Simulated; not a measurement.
Sr₇SnTi₈O₂₃: geometry relaxation (part 1 of 2)

- system: Sr₇SnTi₈O₂₃ (defect cell, 39 atoms in the cell)
- method: DFT, PBEsol, PAW, plane waves

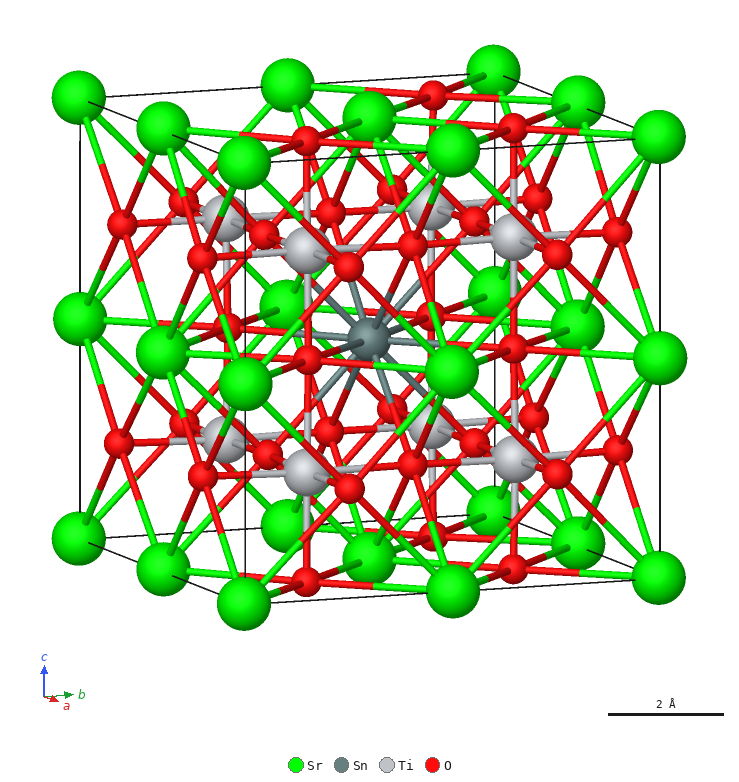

Figure 1. The input geometry (ball-and-stick view of the cell of the calculation, seen slightly off an axis).

## The input
```yaml
crystal:
  lattice:
    - [7.782821, 0.000000, 0.000000]
    - [0.000000, 7.782821, 0.000000]
    - [0.000000, 0.000000, 7.782821]
  atoms:
    - { symbol: Sr, position: [0.992550, 0.999984, 0.000795] }
    - { symbol: Sr, position: [0.000000, 0.000532, 0.499871] }
    - { symbol: Sr, position: [0.999921, 0.500916, 0.000574] }
    - { symbol: Sr, position: [0.998630, 0.498614, 0.498318] }
    - { symbol: Sr, position: [0.500354, 0.001898, 0.006046] }
    - { symbol: Sr, position: [0.499725, 0.000891, 0.497853] }
    - { symbol: Sr, position: [0.498117, 0.499702, 0.000073] }
    - { symbol: Sn, position: [0.503596, 0.496738, 0.498700] }
    - { symbol: Ti, position: [0.254077, 0.250527, 0.249415] }
    - { symbol: Ti, position: [0.252148, 0.250622, 0.750854] }
    - { symbol: Ti, position: [0.249422, 0.748426, 0.251510] }
    - { symbol: Ti, position: [0.246807, 0.748219, 0.747110] }
    - { symbol: Ti, position: [0.754784, 0.246731, 0.248793] }
    - { symbol: Ti, position: [0.753539, 0.247988, 0.752779] }
    - { symbol: Ti, position: [0.750764, 0.750929, 0.249064] }
    - { symbol: Ti, position: [0.753359, 0.746219, 0.753334] }
    - { symbol: O, position: [0.252270, 0.256135, 0.502095] }
    - { symbol: O, position: [0.249877, 0.752517, 0.999506] }
    - { symbol: O, position: [0.248738, 0.747836, 0.499221] }
    - { symbol: O, position: [0.750518, 0.246918, 0.999927] }
    - { symbol: O, position: [0.756191, 0.249325, 0.504218] }
    - { symbol: O, position: [0.748874, 0.746625, 0.999479] }
    - { symbol: O, position: [0.746321, 0.747988, 0.499127] }
    - { symbol: O, position: [0.000045, 0.251737, 0.247723] }
    - { symbol: O, position: [0.997362, 0.250897, 0.750281] }
    - { symbol: O, position: [0.998278, 0.753392, 0.251106] }
    - { symbol: O, position: [0.004613, 0.750492, 0.749910] }
    - { symbol: O, position: [0.498801, 0.254125, 0.250548] }
    - { symbol: O, position: [0.498806, 0.245274, 0.750006] }
    - { symbol: O, position: [0.500934, 0.751968, 0.247762] }
    - { symbol: O, position: [0.504056, 0.750104, 0.751449] }
    - { symbol: O, position: [0.246674, 0.995906, 0.254185] }
    - { symbol: O, position: [0.251359, 0.002081, 0.751304] }
    - { symbol: O, position: [0.249637, 0.500583, 0.251981] }
    - { symbol: O, position: [0.250254, 0.504755, 0.748005] }
    - { symbol: O, position: [0.746648, 0.999145, 0.253394] }
    - { symbol: O, position: [0.756360, 0.993663, 0.749948] }
    - { symbol: O, position: [0.751786, 0.502107, 0.251229] }
    - { symbol: O, position: [0.751649, 0.502685, 0.747713] }
  symmetry: { detect: false }
kpoints:
  mp_grid: { grid: [1, 1, 1], shift: [0.25, 0.25, 0.25] }
hamiltonian:
  xc: pbesol
scf:
  occupations: { method: fermi_dirac, width: 0.01 }
relax:
  f_tol: 0.03
  max_steps: 80
  escape_saddle: false
  adjacent_minimum: "off"
output:
  forces: true
  eigenvalues: true
  populations: true
```

Hardware: 8 threads of Arm Neoverse-V2, 14 GiB of memory available, shared host.

Launched with:
```bash
dft run in.yaml --threads 8 --pin off --max-ram 13300MiB --runs-dir r --events-out ev --progress --plain
```

## Log
```
Pseudopotentials: kind: paw
Functional definition: PBEsol
  exchange = pbesol_x
  correlation = pbesol_c
Crystal: 39 atoms, lattice volume = 471.423 Å³
Basis set: ecut = 420 eV, 9171 PW (Γ), exchange–correlation on 108×108×108 points (8 copies of the dense FFT grid, shifted against one another)
Bands: 198, of which v1, the nominal top of the filled ones, is band 159 counted from 1 (158 counted from 0)
Symmetry: 1 space group operations
k-points: 1
Non-local potential: Sr, projectors of the file, l = 0: 3, l = 1: 2, l = 2: 2
Non-local potential: Sn, projectors of the file, l = 0: 2, l = 1: 2, l = 2: 2, l = 3: 2
Non-local potential: Ti, projectors of the file, l = 0: 3, l = 1: 2, l = 2: 3, l = 3: 1
Non-local potential: O, projectors of the file, l = 0: 2, l = 1: 2, l = 2: 1
PAW form: soft (Blöchl's): semilocal exchange-correlation on the pseudo side does not see the compensation charge
PAW frozen core: Sr, regenerated for the run's functional, and the local potential with it (the file was generated under x = pbe(κ = 0.804, μ = 0.2195149727645171), c = pbe(β = 0.06672455060314922))
PAW frozen core: Sn, regenerated for the run's functional, and the local potential with it (the file was generated under x = pbe(κ = 0.804, μ = 0.2195149727645171), c = pbe(β = 0.06672455060314922))
PAW frozen core: Ti, regenerated for the run's functional, and the local potential with it (the file was generated under x = pbe(κ = 0.804, μ = 0.2195149727645171), c = pbe(β = 0.06672455060314922))
PAW frozen core: O, regenerated for the run's functional, and the local potential with it (the file was generated under x = pbe(κ = 0.804, μ = 0.2195149727645171), c = pbe(β = 0.06672455060314922))
PAW one-centre angular grid: Sr, 110 points (default); XC on 64 Gauss nodes
PAW one-centre angular grid: Sn, 590 points (default); XC on 64 Gauss nodes
PAW one-centre angular grid: Ti, 590 points (default); XC on 64 Gauss nodes
PAW one-centre angular grid: O, 110 points (default); XC on 64 Gauss nodes
Initial density: superposition of atomic densities (neutral atoms: chi_scale 0, normalization atom), corrected by the library's trained network
Initial wavefunctions: pseudopotential atomic-orbital guess
Functional: x = pbesol(κ = 0.804, μ = 0.12345679012345678), c = pbesol(β = 0.046)
SCF iter   1: F=—  HF=-63146.508569 eV  |F-HF|=—  |Δ(HF+E_count)|=         —  Δρ=1.84e-2  dr2=1.85e0  ethr=1.77e-3  ⟨swp⟩=7.0  Hψ=882  notcnv=0  defer=8
preconditioner: auto → Resta (q_TF=auto, 2.555 Å⁻¹)  ε∞=5.7  [insulator: Δε(μ)=0.631 eV  Ē_g=12.252 eV  σ=0.010 eV  W_gap=1.00  n_scr=146 (ndim 8)  ℏωp=26.5 eV  f_vac=0.000  D(μ)=0.00/eV (n_scr^D=0)  ε∞_Penn≈5.7]
SCF iter   2: F=—  HF=-63146.144327 eV  |F-HF|=—  |Δ(HF+E_count)|=   3.64e-1  Δρ=5.37e-3  dr2=2.71e-1  ethr=5.82e-4  ⟨swp⟩=2.0  Hψ=274  notcnv=0  defer=31
SCF iter   3: F=—  HF=-63146.094764 eV  |F-HF|=—  |Δ(HF+E_count)|=   4.96e-2  Δρ=2.00e-3  dr2=3.23e-2  ethr=8.51e-5  ⟨swp⟩=2.0  Hψ=242  notcnv=0  defer=31
SCF iter   4: F=—  HF=-63146.087949 eV  |F-HF|=—  |Δ(HF+E_count)|=   6.81e-3  Δρ=4.22e-4  dr2=1.29e-3  ethr=1.01e-5  ⟨swp⟩=3.0  Hψ=239  notcnv=0  defer=33
SCF iter   5: F=—  HF=-63146.087220 eV  |F-HF|=—  |Δ(HF+E_count)|=   7.30e-4  Δρ=1.53e-4  dr2=1.12e-4  ethr=4.06e-7  ⟨swp⟩=2.0  Hψ=242  notcnv=0  defer=33
SCF iter   6: F=-63146.087192 eV  HF=-63146.087199 eV  |F-HF|=6.56e-6  |Δ(HF+E_count)|=   2.09e-5  Δρ=4.23e-5  dr2=1.21e-5  ethr=7.08e-9  ⟨swp⟩=13.0  Hψ=1273  notcnv=0
SCF 1 converged in 6 iterations: F = -63146.087192 eV  dr2 = 1.21e-5
  greatest PAW one-centre occupation: 0.999 electrons in one spin orbital (limit 2), on the Ti atom at site 15 (counted from 0), in its partial waves of l = 0
relax step   1: F+E_penalty+E_count = -63146.08719236 eV  Δ(F+E_penalty+E_count) = +0.000e0 eV  max|allowed force component| = 1.218e0 eV/Å  Δτ_max = 0.0000 Å  (6 SCF iters, dr2 threshold 2.25e-5 eV, accepted)
Initial density: handed on by an earlier stage of this run
Initial wavefunctions: those handed on with the density
SCF iter   1: F=—  HF=-63147.782438 eV  |F-HF|=—  |Δ(HF+E_count)|=         —  Δρ=3.07e-2  dr2=1.61e1  ethr=3.10e-3  ⟨swp⟩=6.0  Hψ=397  notcnv=0  defer=28
preconditioner: auto → Resta (q_TF=auto, 2.555 Å⁻¹)  ε∞=5.6  [insulator: Δε(μ)=0.179 eV  Ē_g=12.410 eV  σ=0.010 eV  W_gap=1.00  n_scr=146 (ndim 8)  ℏωp=26.5 eV  f_vac=0.000  D(μ)=0.05/eV (n_scr^D=0)  ε∞_Penn≈5.6]
SCF iter   2: F=—  HF=-63146.651126 eV  |F-HF|=—  |Δ(HF+E_count)|=    1.13e0  Δρ=1.26e-2  dr2=1.05e0  ethr=3.10e-3  ⟨swp⟩=3.0  Hψ=238  notcnv=0  defer=31
SCF iter   3: F=—  HF=-63146.506541 eV  |F-HF|=—  |Δ(HF+E_count)|=   1.45e-1  Δρ=7.26e-3  dr2=3.57e-1  ethr=3.30e-4  ⟨swp⟩=3.0  Hψ=178  notcnv=0  defer=31
SCF iter   4: F=—  HF=-63146.435684 eV  |F-HF|=—  |Δ(HF+E_count)|=   7.09e-2  Δρ=3.01e-3  dr2=9.72e-2  ethr=1.12e-4  ⟨swp⟩=6.0  Hψ=346  notcnv=0  defer=31
SCF iter   5: F=—  HF=-63146.432040 eV  |F-HF|=—  |Δ(HF+E_count)|=   3.64e-3  Δρ=1.59e-3  dr2=1.87e-2  ethr=3.06e-5  ⟨swp⟩=2.0  Hψ=237  notcnv=0  defer=31
SCF iter   6: F=—  HF=-63146.429470 eV  |F-HF|=—  |Δ(HF+E_count)|=   2.57e-3  Δρ=6.68e-4  dr2=3.43e-3  ethr=5.89e-6  ⟨swp⟩=2.0  Hψ=176  notcnv=0  defer=31
SCF iter   7: F=—  HF=-63146.429126 eV  |F-HF|=—  |Δ(HF+E_count)|=   3.45e-4  Δρ=1.70e-4  dr2=1.67e-4  ethr=1.08e-6  ⟨swp⟩=2.0  Hψ=168  notcnv=0  defer=31
SCF iter   8: F=-63146.429099 eV  HF=-63146.429106 eV  |F-HF|=7.76e-6  |Δ(HF+E_count)|=   1.95e-5  Δρ=4.02e-5  dr2=1.09e-5  ethr=2.92e-8  ⟨swp⟩=13.0  Hψ=1009  notcnv=0
SCF 2 converged in 8 iterations: F = -63146.429099 eV  dr2 = 1.09e-5
  greatest PAW one-centre occupation: 0.999 electrons in one spin orbital (limit 2), on the Ti atom at site 14 (counted from 0), in its partial waves of l = 0
relax step   2: F+E_penalty+E_count = -63146.42909857 eV  Δ(F+E_penalty+E_count) = -3.419e-1 eV  max|allowed force component| = 8.309e-1 eV/Å  Δτ_max = 0.1952 Å  (8 SCF iters, dr2 threshold 9.28e-5 eV, accepted)
iter 1 solved again at ethr=5.09e-5 eV; its pass at ethr=3.10e-3 eV (dr2=1.62e-1 eV) is discarded
SCF iter   1: F=—  HF=-63146.663867 eV  |F-HF|=—  |Δ(HF+E_count)|=         —  Δρ=4.32e-3  dr2=1.71e-1  ethr=5.09e-5  ⟨swp⟩=4.0  Hψ=579  notcnv=0  defer=29
preconditioner: auto → Resta (q_TF=auto, 2.555 Å⁻¹)  ε∞=5.6  [insulator: Δε(μ)=0.218 eV  Ē_g=12.389 eV  σ=0.010 eV  W_gap=1.00  n_scr=146 (ndim 8)  ℏωp=26.5 eV  f_vac=0.000  D(μ)=0.01/eV (n_scr^D=0)  ε∞_Penn≈5.6]
relax step   3: F+E_penalty+E_count = -63146.63448471 eV  Δ(F+E_penalty+E_count) = -2.054e-1 eV  max|allowed force component| = 5.514e-1 eV/Å  Δτ_max = 0.0939 Å  (6 SCF iters, dr2 threshold 4.31e-5 eV, accepted)
preconditioner: auto → Resta (q_TF=auto, 2.555 Å⁻¹)  ε∞=5.6  [insulator: Δε(μ)=0.206 eV  Ē_g=12.417 eV  σ=0.010 eV  W_gap=1.00  n_scr=146 (ndim 8)  ℏωp=26.5 eV  f_vac=0.000  D(μ)=0.01/eV (n_scr^D=0)  ε∞_Penn≈5.6]
relax step   4: F+E_penalty+E_count = -63146.79553295 eV  Δ(F+E_penalty+E_count) = -1.610e-1 eV  max|allowed force component| = 3.704e-1 eV/Å  Δτ_max = 0.1123 Å  (6 SCF iters, dr2 threshold 1.00e-4 eV, accepted)
preconditioner: auto → Resta (q_TF=auto, 2.555 Å⁻¹)  ε∞=5.5  [insulator: Δε(μ)=0.154 eV  Ē_g=12.449 eV  σ=0.010 eV  W_gap=1.00  n_scr=146 (ndim 8)  ℏωp=26.5 eV  f_vac=0.000  D(μ)=0.18/eV (n_scr^D=0)  ε∞_Penn≈5.5]
relax step   5: F+E_penalty+E_count = -63146.84106340 eV  Δ(F+E_penalty+E_count) = -4.553e-2 eV  max|allowed force component| = 4.030e-1 eV/Å  Δτ_max = 0.1029 Å  (6 SCF iters, dr2 threshold 6.04e-5 eV, accepted)
preconditioner: auto → Resta (q_TF=auto, 2.555 Å⁻¹)  ε∞=5.5  [insulator: Δε(μ)=0.143 eV  Ē_g=12.479 eV  σ=0.010 eV  W_gap=1.00  n_scr=146 (ndim 8)  ℏωp=26.5 eV  f_vac=0.000  D(μ)=0.32/eV (n_scr^D=0)  ε∞_Penn≈5.5]
relax step   6: F+E_penalty+E_count = -63146.88974043 eV  Δ(F+E_penalty+E_count) = -4.868e-2 eV  max|allowed force component| = 3.041e-1 eV/Å  Δτ_max = 0.0975 Å  (6 SCF iters, dr2 threshold 7.33e-5 eV, accepted)
preconditioner: auto → Resta (q_TF=auto, 2.555 Å⁻¹)  ε∞=5.5  [insulator: Δε(μ)=0.350 eV  Ē_g=12.480 eV  σ=0.010 eV  W_gap=1.00  n_scr=146 (ndim 8)  ℏωp=26.5 eV  f_vac=0.000  D(μ)=0.00/eV (n_scr^D=0)  ε∞_Penn≈5.5]
relax step   7: F+E_penalty+E_count = -63146.92543861 eV  Δ(F+E_penalty+E_count) = -3.570e-2 eV  max|allowed force component| = 6.237e-1 eV/Å  Δτ_max = 0.2000 Å  (9 SCF iters, dr2 threshold 5.27e-5 eV, accepted)
preconditioner: auto → Resta (q_TF=auto, 2.555 Å⁻¹)  ε∞=5.5  [insulator: Δε(μ)=0.104 eV  Ē_g=12.485 eV  σ=0.010 eV  W_gap=0.99  n_scr=146 (ndim 8)  ℏωp=26.5 eV  f_vac=0.000  D(μ)=2.23/eV (n_scr^D=6)  ε∞_Penn≈5.5]
relax step   8: F+E_penalty+E_count = -63146.98583036 eV  Δ(F+E_penalty+E_count) = -6.039e-2 eV  max|allowed force component| = 2.186e-1 eV/Å  Δτ_max = 0.0635 Å  (6 SCF iters, dr2 threshold 1.00e-4 eV, accepted)
preconditioner: auto → Resta (q_TF=auto, 2.555 Å⁻¹)  ε∞=5.5  [insulator: Δε(μ)=0.169 eV  Ē_g=12.486 eV  σ=0.010 eV  W_gap=1.00  n_scr=146 (ndim 8)  ℏωp=26.5 eV  f_vac=0.000  D(μ)=0.09/eV (n_scr^D=0)  ε∞_Penn≈5.5]
relax step   9: F+E_penalty+E_count = -63147.02087298 eV  Δ(F+E_penalty+E_count) = -3.504e-2 eV  max|allowed force component| = 1.458e-1 eV/Å  Δτ_max = 0.0890 Å  (6 SCF iters, dr2 threshold 5.87e-6 eV, accepted)
preconditioner: auto → Resta (q_TF=auto, 2.555 Å⁻¹)  ε∞=5.5  [insulator: Δε(μ)=0.212 eV  Ē_g=12.467 eV  σ=0.010 eV  W_gap=1.00  n_scr=146 (ndim 8)  ℏωp=26.5 eV  f_vac=0.000  D(μ)=0.01/eV (n_scr^D=0)  ε∞_Penn≈5.5]
relax step  10: F+E_penalty+E_count = -63147.01818164 eV  Δ(F+E_penalty+E_count) = +2.691e-3 eV  max|allowed force component| = 2.315e-1 eV/Å  Δτ_max = 0.0511 Å  (7 SCF iters, dr2 threshold 2.61e-6 eV, rejected (line search))
preconditioner: auto → Resta (q_TF=auto, 2.555 Å⁻¹)  ε∞=5.5  [insulator: Δε(μ)=0.131 eV  Ē_g=12.474 eV  σ=0.010 eV  W_gap=1.00  n_scr=146 (ndim 8)  ℏωp=26.5 eV  f_vac=0.000  D(μ)=0.57/eV (n_scr^D=0)  ε∞_Penn≈5.5]
relax step  11: F+E_penalty+E_count = -63147.03549038 eV  Δ(F+E_penalty+E_count) = -1.462e-2 eV  max|allowed force component| = 8.013e-2 eV/Å  Δτ_max = 0.0256 Å  (8 SCF iters, accepted)
preconditioner: auto → Resta (q_TF=auto, 2.555 Å⁻¹)  ε∞=5.5  [insulator: Δε(μ)=0.260 eV  Ē_g=12.470 eV  σ=0.010 eV  W_gap=1.00  n_scr=146 (ndim 8)  ℏωp=26.5 eV  f_vac=0.000  D(μ)=0.00/eV (n_scr^D=0)  ε∞_Penn≈5.5]
relax step  12: F+E_penalty+E_count = -63147.03674502 eV  Δ(F+E_penalty+E_count) = -1.255e-3 eV  max|allowed force component| = 1.671e-1 eV/Å  Δτ_max = 0.1000 Å  (6 SCF iters, dr2 threshold 1.94e-6 eV, accepted)
preconditioner: auto → Resta (q_TF=auto, 2.555 Å⁻¹)  ε∞=5.5  [insulator: Δε(μ)=0.165 eV  Ē_g=12.465 eV  σ=0.010 eV  W_gap=1.00  n_scr=146 (ndim 8)  ℏωp=26.5 eV  f_vac=0.000  D(μ)=0.11/eV (n_scr^D=0)  ε∞_Penn≈5.5]
relax step  13: F+E_penalty+E_count = -63147.04793080 eV  Δ(F+E_penalty+E_count) = -1.119e-2 eV  max|allowed force component| = 8.717e-2 eV/Å  Δτ_max = 0.0485 Å  (6 SCF iters, dr2 threshold 8.43e-6 eV, accepted)
preconditioner: auto → Resta (q_TF=auto, 2.555 Å⁻¹)  ε∞=5.5  [insulator: Δε(μ)=0.148 eV  Ē_g=12.464 eV  σ=0.010 eV  W_gap=1.00  n_scr=146 (ndim 8)  ℏωp=26.5 eV  f_vac=0.000  D(μ)=0.24/eV (n_scr^D=0)  ε∞_Penn≈5.5]
relax step  14: F+E_penalty+E_count = -63147.04306556 eV  Δ(F+E_penalty+E_count) = +4.865e-3 eV  max|allowed force component| = 1.355e-1 eV/Å  Δτ_max = 0.0813 Å  (6 SCF iters, dr2 threshold 2.07e-6 eV, rejected (line search))
preconditioner: auto → Resta (q_TF=auto, 2.555 Å⁻¹)  ε∞=5.5  [insulator: Δε(μ)=0.175 eV  Ē_g=12.469 eV  σ=0.010 eV  W_gap=1.00  n_scr=146 (ndim 8)  ℏωp=26.5 eV  f_vac=0.000  D(μ)=0.06/eV (n_scr^D=0)  ε∞_Penn≈5.5]
relax step  15: F+E_penalty+E_count = -63147.05073838 eV  Δ(F+E_penalty+E_count) = -2.808e-3 eV  max|allowed force component| = 1.233e-1 eV/Å  Δτ_max = 0.0308 Å  (7 SCF iters, accepted)
preconditioner: auto → Resta (q_TF=auto, 2.555 Å⁻¹)  ε∞=5.5  [insulator: Δε(μ)=0.162 eV  Ē_g=12.466 eV  σ=0.010 eV  W_gap=1.00  n_scr=146 (ndim 8)  ℏωp=26.5 eV  f_vac=0.000  D(μ)=0.12/eV (n_scr^D=0)  ε∞_Penn≈5.5]
relax step  16: F+E_penalty+E_count = -63147.04579163 eV  Δ(F+E_penalty+E_count) = +4.947e-3 eV  max|allowed force component| = 1.327e-1 eV/Å  Δτ_max = 0.0717 Å  (6 SCF iters, dr2 threshold 4.14e-6 eV, rejected (line search))
preconditioner: auto → Resta (q_TF=auto, 2.555 Å⁻¹)  ε∞=5.5  [insulator: Δε(μ)=0.190 eV  Ē_g=12.461 eV  σ=0.010 eV  W_gap=1.00  n_scr=146 (ndim 8)  ℏωp=26.5 eV  f_vac=0.000  D(μ)=0.03/eV (n_scr^D=0)  ε∞_Penn≈5.5]
relax step  17: F+E_penalty+E_count = -63147.05237933 eV  Δ(F+E_penalty+E_count) = -1.641e-3 eV  max|allowed force component| = 3.863e-2 eV/Å  Δτ_max = 0.0349 Å  (7 SCF iters, accepted)
preconditioner: auto → Resta (q_TF=auto, 2.555 Å⁻¹)  ε∞=5.5  [insulator: Δε(μ)=0.196 eV  Ē_g=12.469 eV  σ=0.010 eV  W_gap=1.00  n_scr=146 (ndim 8)  ℏωp=26.5 eV  f_vac=0.000  D(μ)=0.02/eV (n_scr^D=0)  ε∞_Penn≈5.5]
relax step  18: F+E_penalty+E_count = -63147.05051132 eV  Δ(F+E_penalty+E_count) = +1.868e-3 eV  max|allowed force component| = 1.419e-1 eV/Å  Δτ_max = 0.0500 Å  (7 SCF iters, rejected (line search))
preconditioner: auto → Resta (q_TF=auto, 2.555 Å⁻¹)  ε∞=5.5  [insulator: Δε(μ)=0.173 eV  Ē_g=12.466 eV  σ=0.010 eV  W_gap=1.00  n_scr=146 (ndim 8)  ℏωp=26.5 eV  f_vac=0.000  D(μ)=0.07/eV (n_scr^D=0)  ε∞_Penn≈5.5]
relax step  19: F+E_penalty+E_count = -63147.05377240 eV  Δ(F+E_penalty+E_count) = -1.393e-3 eV  max|allowed force component| = 3.486e-2 eV/Å  Δτ_max = 0.0244 Å  (6 SCF iters, accepted)
preconditioner: auto → Resta (q_TF=auto, 2.555 Å⁻¹)  ε∞=5.5  [insulator: Δε(μ)=0.181 eV  Ē_g=12.465 eV  σ=0.010 eV  W_gap=1.00  n_scr=146 (ndim 8)  ℏωp=26.5 eV  f_vac=0.000  D(μ)=0.05/eV (n_scr^D=0)  ε∞_Penn≈5.5]
relax step  20: F+E_penalty+E_count = -63147.05514666 eV  Δ(F+E_penalty+E_count) = -1.374e-3 eV  max|allowed force component| = 2.629e-2 eV/Å  Δτ_max = 0.0250 Å  (6 SCF iters, accepted)
preconditioner: auto → Resta (q_TF=auto, 2.555 Å⁻¹)  ε∞=5.5  [insulator: Δε(μ)=0.196 eV  Ē_g=12.465 eV  σ=0.010 eV  W_gap=1.00  n_scr=146 (ndim 8)  ℏωp=26.5 eV  f_vac=0.000  D(μ)=0.02/eV (n_scr^D=0)  ε∞_Penn≈5.5]
relax step  21: F+E_penalty+E_count = -63147.05737136 eV  Δ(F+E_penalty+E_count) = -2.225e-3 eV  max|allowed force component| = 3.521e-2 eV/Å  Δτ_max = 0.0366 Å  (6 SCF iters, accepted)
preconditioner: auto → Resta (q_TF=auto, 2.555 Å⁻¹)  ε∞=5.5  [insulator: Δε(μ)=0.204 eV  Ē_g=12.464 eV  σ=0.010 eV  W_gap=1.00  n_scr=146 (ndim 8)  ℏωp=26.5 eV  f_vac=0.000  D(μ)=0.01/eV (n_scr^D=0)  ε∞_Penn≈5.5]
relax step  22: F+E_penalty+E_count = -63147.05916467 eV  Δ(F+E_penalty+E_count) = -1.793e-3 eV  max|allowed force component| = 4.480e-2 eV/Å  Δτ_max = 0.0548 Å  (7 SCF iters, accepted)
preconditioner: auto → Resta (q_TF=auto, 2.555 Å⁻¹)  ε∞=5.5  [insulator: Δε(μ)=0.205 eV  Ē_g=12.453 eV  σ=0.010 eV  W_gap=1.00  n_scr=146 (ndim 8)  ℏωp=26.5 eV  f_vac=0.000  D(μ)=0.01/eV (n_scr^D=0)  ε∞_Penn≈5.5]
relax step  23: F+E_penalty+E_count = -63147.05410544 eV  Δ(F+E_penalty+E_count) = +5.059e-3 eV  max|allowed force component| = 1.529e-1 eV/Å  Δτ_max = 0.0373 Å  (6 SCF iters, dr2 threshold 2.01e-6 eV, rejected (line search))
preconditioner: auto → Resta (q_TF=auto, 2.555 Å⁻¹)  ε∞=5.5  [insulator: Δε(μ)=0.190 eV  Ē_g=12.456 eV  σ=0.010 eV  W_gap=1.00  n_scr=146 (ndim 8)  ℏωp=26.5 eV  f_vac=0.000  D(μ)=0.03/eV (n_scr^D=0)  ε∞_Penn≈5.5]
relax step  24: F+E_penalty+E_count = -63147.06214550 eV  Δ(F+E_penalty+E_count) = -2.981e-3 eV  max|allowed force component| = 4.478e-2 eV/Å  Δτ_max = 0.0187 Å  (7 SCF iters, accepted)
preconditioner: auto → Resta (q_TF=auto, 2.555 Å⁻¹)  ε∞=5.5  [insulator: Δε(μ)=0.229 eV  Ē_g=12.457 eV  σ=0.010 eV  W_gap=1.00  n_scr=146 (ndim 8)  ℏωp=26.5 eV  f_vac=0.000  D(μ)=0.00/eV (n_scr^D=0)  ε∞_Penn≈5.5]
```
